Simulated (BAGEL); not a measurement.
# [SiH3]+ (SMILES [SiH3+]), step by step

We compute a single-point energy (HF/6-31G*), then a single-point energy (NEVPT2(2,2)/6-31G*), then a single-point energy (CASPT2(2,2)/6-31G*) of [SiH3]+. 

Program for the calculation: BAGEL 1.2.2.

### Step 1. The system as given

[SiH3]+: 4 atoms, total charge +1, spin state singlet. SMILES: `[SiH3+]`. The Si1–H3 distance was set to 1.987 Å, away from the relaxed value.

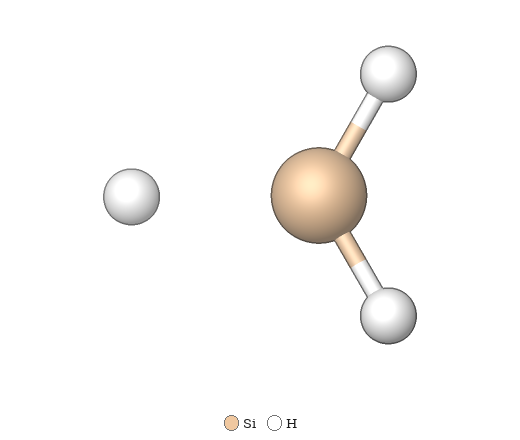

Viewed from a chosen angle; silicon light orange, hydrogen white.

### Step 2. The energy at HF/6-31G(d) (density fitting with svp-jkfit, spherical functions) (run 1)

calc.json reads:

```json
{ "bagel" : [

{
  "title" : "molecule",
  "basis" : "6-31gs.json",
  "df_basis" : "svp-jkfit",
  "angstrom" : true,
  "geometry" : [
    { "atom" : "Si", "xyz" : [       0.041440,       0.513516,       0.003465 ] },
    { "atom" : "H", "xyz" : [       0.728340,       1.188916,       1.116465 ] },
    { "atom" : "H", "xyz" : [      -0.118400,      -1.467200,      -0.009900 ] },
    { "atom" : "H", "xyz" : [      -0.527060,       1.305216,      -1.099635 ] }
  ]
},

{
  "title" : "hf",
  "charge" : 1
},

{
  "title" : "print",
  "file" : "orbitals.molden",
  "orbitals" : true
}

]}
```

The basis set 6-31G* is read from a file made from the Basis Set Exchange's data (not shown).

Launch:

```bash
$ BAGEL_NUM_THREADS=1 BAGEL calc.json > calc.out
```

Standard output:

```text
* using 1 threads per process

  ===============================================================
  ===============================================================

  *** Geometry ***

  { "atom" : "Si", "xyz" : [      0.078310,      0.970405,      0.006548 ] },
  { "atom" : "H", "xyz" : [      1.376363,      2.246726,      2.109813 ] },
  { "atom" : "H", "xyz" : [     -0.223744,     -2.772606,     -0.018708 ] },
  { "atom" : "H", "xyz" : [     -0.995999,      2.466501,     -2.078009 ] },

  Number of auxiliary basis functions:      182

  Since a DF basis is specified, we compute 2- and 3-index integrals:
    o Being stored without compression. Storage requirement is 0.001 GB

  Number of basis functions:       24
  Number of electrons      :       17

    * METHOD: MOLECULE                             0.04

  *** RHF ***

  === Nuclear Repulsion ===
    14.3535009369

      * DIIS with orbital gradients will be used.

  === RHF iteration (6-31gs.json) ===
      0       -290.21727303          0.01952110           0.00
      1       -290.26582596          0.00403798           0.00
      2       -290.26726358          0.00089173           0.00
      3       -290.26734695          0.00008584           0.00
      4       -290.26734781          0.00000624           0.00
      5       -290.26734782          0.00000104           0.00
      6       -290.26734782          0.00000015           0.00
      7       -290.26734782          0.00000002           0.00
      8       -290.26734782          0.00000000           0.00
    * SCF iteration converged.

    * Permanent dipole moment:
           (    0.000439,     0.005386,     0.000039) a.u.

    * METHOD: HF                                   0.06

    * METHOD: PRINT                                0.00

  ===============================================================
```

Wall time 0.36 s (1 thread of Intel Xeon Platinum 8488C (Sapphire Rapids), shared host).

### Step 3. A single-point energy at NEVPT2(2,2)/6-31G(d) (density fitting with svp-jkfit, spherical functions) (run 2)

calc.json reads:

```json
{ "bagel": [

{
  "title": "molecule",
  "basis": "6-31gs.json",
  "df_basis": "svp-jkfit",
  "angstrom": true,
  "geometry": [
    { "atom": "Si", "xyz": [       0.041440,       0.513516,       0.003465 ] },
    { "atom": "H", "xyz": [       0.728340,       1.188916,       1.116465 ] },
    { "atom": "H", "xyz": [      -0.118400,      -1.467200,      -0.009900 ] },
    { "atom": "H", "xyz": [      -0.527060,       1.305216,      -1.099635 ] }
  ]
},

{ "title": "hf", "charge": 1 },

{
  "title": "nevpt2",
  "nstate": 1,
  "nact": 2,
  "nclosed": 7,
  "charge": 1,
  "active": [8, 10],
  "maxiter": 200,
  "natocc": true,
  "ncore": 5
},

{ "title": "print", "file": "orbitals.molden", "orbitals": true }

]}
```

The basis set 6-31G* is read from a file made from the Basis Set Exchange's data (not shown).

Launch:

```bash
$ BAGEL_NUM_THREADS=1 BAGEL calc.json > calc.out
```

Standard output:

```text
* using 1 threads per process

  ===============================================================
  ===============================================================

  *** Geometry ***

  { "atom" : "Si", "xyz" : [      0.078310,      0.970405,      0.006548 ] },
  { "atom" : "H", "xyz" : [      1.376363,      2.246726,      2.109813 ] },
  { "atom" : "H", "xyz" : [     -0.223744,     -2.772606,     -0.018708 ] },
  { "atom" : "H", "xyz" : [     -0.995999,      2.466501,     -2.078009 ] },

  Number of auxiliary basis functions:      182

  Since a DF basis is specified, we compute 2- and 3-index integrals:
    o Being stored without compression. Storage requirement is 0.001 GB

  Number of basis functions:       24
  Number of electrons      :       17

    * METHOD: MOLECULE                             0.02

  *** RHF ***

  === Nuclear Repulsion ===
    14.3535009369

      * DIIS with orbital gradients will be used.

  === RHF iteration (6-31gs.json) ===
      0       -290.21727303          0.01952110           0.00
      1       -290.26582596          0.00403798           0.00
      2       -290.26726358          0.00089173           0.00
      3       -290.26734695          0.00008584           0.00
      4       -290.26734781          0.00000624           0.00
      5       -290.26734782          0.00000104           0.00
      6       -290.26734782          0.00000015           0.00
      7       -290.26734782          0.00000002           0.00
      8       -290.26734782          0.00000000           0.00
    * SCF iteration converged.

    * Permanent dipole moment:
           (    0.000439,     0.005386,     0.000039) a.u.

    * METHOD: HF                                   0.04

    * freezing 5 orbitals
  ---------------------------
      CASSCF calculation
  ---------------------------

    ==== Active orbitals : =====
         Orbital 8
         Orbital 10
    ============================

    * nstate   :      1
    * nclosed  :      7
    * nact     :      2
    * nvirt    :     15
  === CASSCF iteration (6-31gs.json) ===

    * Using the second-order algorithm

      0  0      -290.28291044     5.44e-03      0.00

      1  0      -290.29477863     2.65e-03      0.01

      2  0      -290.29616712     4.60e-04      0.01

      3  0      -290.29620359     1.14e-04      0.01

      4  0      -290.29620437     2.40e-05      0.01

      5  0      -290.29620440     4.70e-06      0.01

      6  0      -290.29620440     8.88e-07      0.01

      7  0      -290.29620440     1.65e-07      0.01

      8  0      -290.29620440     3.07e-08      0.01

      9  0      -290.29620440     5.71e-09      0.01

    * Second-order optimization converged. *

     guess   0:   closed 1.                   open ..

  === FCI iteration ===

      0  0      -290.26654425     7.18e-02      0.00
      1  0      -290.29570663     7.70e-03      0.00
      2  0 *    -290.29620440     1.78e-15      0.00

     * ci vector, state   0, <S^2> = 0.0000
       2.     0.9792109148
       .2    -0.2028447296

  === DF-NEVPT2 calculation ===

    * 3-index integral transformation done
    * assembly done

      NEVPT2 correlation energy:   -0.0494090393      0.00

          (+0)     -0.0331839667
          (+0)'    -0.0025917120
          (+1)     -0.0025638374
          (+1)'    -0.0000000000
          (+2)     -0.0001671720
          (-1)     -0.0082699286
          (-1)'     0.0000000000
          (-2)     -0.0026324225

      NEVPT2 total energy:       -290.3456134381

    * METHOD: NEVPT2                               0.09

    * METHOD: PRINT                                0.00

  ===============================================================
```

Run time: 0.38 s. Hardware: 1 thread of Intel Xeon Platinum 8488C (Sapphire Rapids), shared host.

### Step 4. The energy at CASPT2(2,2)/6-31G(d) (density fitting with svp-jkfit, spherical functions) (run 3)

calc.json reads:

```json
{ "bagel" : [

{
  "title" : "molecule",
  "basis" : "6-31gs.json",
  "df_basis" : "svp-jkfit",
  "angstrom" : true,
  "geometry" : [
    { "atom" : "Si", "xyz" : [       0.041440,       0.513516,       0.003465 ] },
    { "atom" : "H", "xyz" : [       0.728340,       1.188916,       1.116465 ] },
    { "atom" : "H", "xyz" : [      -0.118400,      -1.467200,      -0.009900 ] },
    { "atom" : "H", "xyz" : [      -0.527060,       1.305216,      -1.099635 ] }
  ]
},

{ "title" : "hf", "charge" : 1 },

{ "title" : "casscf", "nstate" : 1, "nact" : 2, "nclosed" : 7, "charge" : 1, "active" : [8, 10], "maxiter" : 200, "natocc" : true },

{ "title" : "print", "file" : "orbitals.molden", "orbitals" : true },

{ "title" : "smith", "method" : "caspt2", "ms" : true, "xms" : true, "sssr" : true, "shift" : 0.2, "shift_imag" : true, "ncore" : 5 }

]}
```

The basis set 6-31G* is read from a file made from the Basis Set Exchange's data (not shown).

Launch:

```bash
$ BAGEL_NUM_THREADS=1 BAGEL calc.json > calc.out
```

Standard output:

```text
* using 1 threads per process

  ===============================================================
  ===============================================================

  *** Geometry ***

  { "atom" : "Si", "xyz" : [      0.078310,      0.970405,      0.006548 ] },
  { "atom" : "H", "xyz" : [      1.376363,      2.246726,      2.109813 ] },
  { "atom" : "H", "xyz" : [     -0.223744,     -2.772606,     -0.018708 ] },
  { "atom" : "H", "xyz" : [     -0.995999,      2.466501,     -2.078009 ] },

  Number of auxiliary basis functions:      182

  Since a DF basis is specified, we compute 2- and 3-index integrals:
    o Being stored without compression. Storage requirement is 0.001 GB

  Number of basis functions:       24
  Number of electrons      :       17

    * METHOD: MOLECULE                             0.03

  *** RHF ***

  === Nuclear Repulsion ===
    14.3535009369

      * DIIS with orbital gradients will be used.

  === RHF iteration (6-31gs.json) ===
      0       -290.21727303          0.01952110           0.00
      1       -290.26582596          0.00403798           0.00
      2       -290.26726358          0.00089173           0.00
      3       -290.26734695          0.00008584           0.00
      4       -290.26734781          0.00000624           0.00
      5       -290.26734782          0.00000104           0.00
      6       -290.26734782          0.00000015           0.00
      7       -290.26734782          0.00000002           0.00
      8       -290.26734782          0.00000000           0.00
    * SCF iteration converged.

    * Permanent dipole moment:
           (    0.000439,     0.005386,     0.000039) a.u.

    * METHOD: HF                                   0.04

  ---------------------------
      CASSCF calculation
  ---------------------------

    ==== Active orbitals : =====
         Orbital 8
         Orbital 10
    ============================

    * nstate   :      1
    * nclosed  :      7
    * nact     :      2
    * nvirt    :     15
  === CASSCF iteration (6-31gs.json) ===

    * Using the second-order algorithm

      0  0      -290.28291044     5.44e-03      0.00

      1  0      -290.29477863     2.65e-03      0.01

      2  0      -290.29616712     4.60e-04      0.02

      3  0      -290.29620359     1.14e-04      0.01

      4  0      -290.29620437     2.40e-05      0.01

      5  0      -290.29620440     4.70e-06      0.01

      6  0      -290.29620440     8.88e-07      0.01

      7  0      -290.29620440     1.65e-07      0.01

      8  0      -290.29620440     3.07e-08      0.01

      9  0      -290.29620440     5.71e-09      0.01

    * Second-order optimization converged. *

     guess   0:   closed 1.                   open ..

  === FCI iteration ===

      0  0      -290.26654425     7.18e-02      0.00
      1  0      -290.29570663     7.70e-03      0.00
      2  0 *    -290.29620440     1.78e-15      0.00

     * ci vector, state   0, <S^2> = 0.0000
       2.     0.9792109148
       .2    -0.2028447296

    * METHOD: CASSCF                               0.11

    * METHOD: PRINT                                0.00

  === SMITH program ===

    * freezing 5 orbitals

    * Approximate memory requirement for SMITH calulation per MPI process:
      o Storage requirement for T-amplitude, lambda, and residual is 0.00 GB
      o Storage requirement for MO integrals is 0.00 GB
    * Calculating and saving rdm4f

    * Zeroth order energy : state  0       -1.3208623223

    * CASPT2 iteration is performed using orthogonal basis

      -------------------------------------------  CASPT2 iteration  ---------------------------------------------------
       #      aibj      arbs      arbi      airj      risj      airs      arst      rist         Etot      error   time
      ------------------------------------------------------------------------------------------------------------------

       0  -0.03315  -0.00336  -0.00844  -0.00283  -0.00026  -0.00226  -0.00000  -0.00000   -0.0503056  0.0023182   0.01
       1  -0.03320  -0.00338  -0.00847  -0.00289  -0.00028  -0.00231   0.00000  -0.00000   -0.0505267  0.0003815   0.01
       2  -0.03321  -0.00338  -0.00847  -0.00289  -0.00028  -0.00231  -0.00000  -0.00000   -0.0505325  0.0000713   0.01
       3  -0.03321  -0.00338  -0.00847  -0.00289  -0.00028  -0.00231  -0.00000  -0.00000   -0.0505327  0.0000113   0.01
       4  -0.03321  -0.00338  -0.00847  -0.00289  -0.00028  -0.00231   0.00000  -0.00000   -0.0505327  0.0000014   0.01
       5  -0.03321  -0.00338  -0.00847  -0.00289  -0.00028  -0.00231  -0.00000  -0.00000   -0.0505327  0.0000002   0.01

      ------------------------------------------------------------------------------------------------------------------

    * CASPT2 energy : state  0     -290.3472455623
        w/o shift correction       -290.3467371121
        reference weight              0.9763222005

    * METHOD: SMITH                                0.05

  ===============================================================
```

Wall time 0.5 s (1 thread of Intel Xeon Platinum 8488C (Sapphire Rapids), shared host).

### Step 5. Results

| quantity | value |
| --- | --- |
| run 1, HF/6-31G*: total energy | -290.26735 Eh |
| run 1, HF/6-31G*: HOMO energy | -18.71 eV |
| run 1, HF/6-31G*: LUMO energy | -6.67 eV |
| run 1, HF/6-31G*: HOMO–LUMO gap | 12.04 eV |
| run 2, NEVPT2(2,2)/6-31G*: total energy | -290.34561 Eh |
| run 3, CASPT2(2,2)/6-31G*: total energy | -290.34725 Eh |
